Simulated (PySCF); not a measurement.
The calculation's input:

```
{"job": {"kind": "nmr", "xc": "PBE0", "basis": "pcSseg-1"}, "charge": 0, "multiplicity": 1}
C      2.854944     1.716668     0.121685
C      1.956095     1.019605     0.504463
P      0.610160     0.062219     1.176064
O      0.065199     0.595105     2.428683
O      1.265683    -1.394546     1.394849
C     -0.566869    -0.162856    -0.229367
C      0.154778    -0.800232    -1.407205
C     -1.690193    -1.050996     0.288214
C     -1.083397     1.227294    -0.576103
H      3.647598     2.312154    -0.229665
H      1.311774    -1.549295     2.340694
H     -0.536633    -0.950568    -2.235151
H      0.570653    -1.763681    -1.120409
H      0.969329    -0.161869    -1.744934
H     -2.122130    -0.615661     1.188420
H     -1.309613    -2.042256     0.531065
H     -2.473897    -1.154431    -0.460993
H     -0.264280     1.864135    -0.909614
H     -1.533927     1.685273     0.303083
H     -1.830421     1.174615    -1.366815
```

Command:

```sh
OMP_NUM_THREADS=1 python probes_run.py task.json out
```

Geometry: GFN2-xTB.

All numbers below come from PBE0/pcSseg-1, SCF density, gas phase, non-relativistic (PySCF).

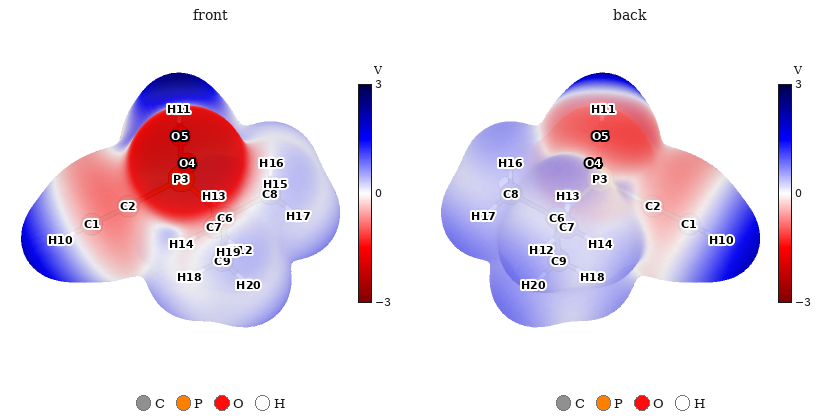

C6H11O2P. The molecular electrostatic potential painted on the density surface at 0.002 e/bohr³, seen from the front and from behind; red is negative and blue positive.

Question: Where is the surface potential most negative and most positive?

Answer: The most negative region (about −2.1 V) lies over O4, the most positive (about +2.5 V) over H11. O4 is a likely acceptor of a hydrogen bond.

Question: How polar is the molecule by this calculation?

Answer: Its dipole moment is 2.66 D.

Run time: the PBE0/pcSseg-1 NMR shielding run behind this (20 atoms in its input) took 55 s of wall time on one thread of Arm Neoverse V1, with a peak memory of 1 GiB. The host was shared, so the time is rough.
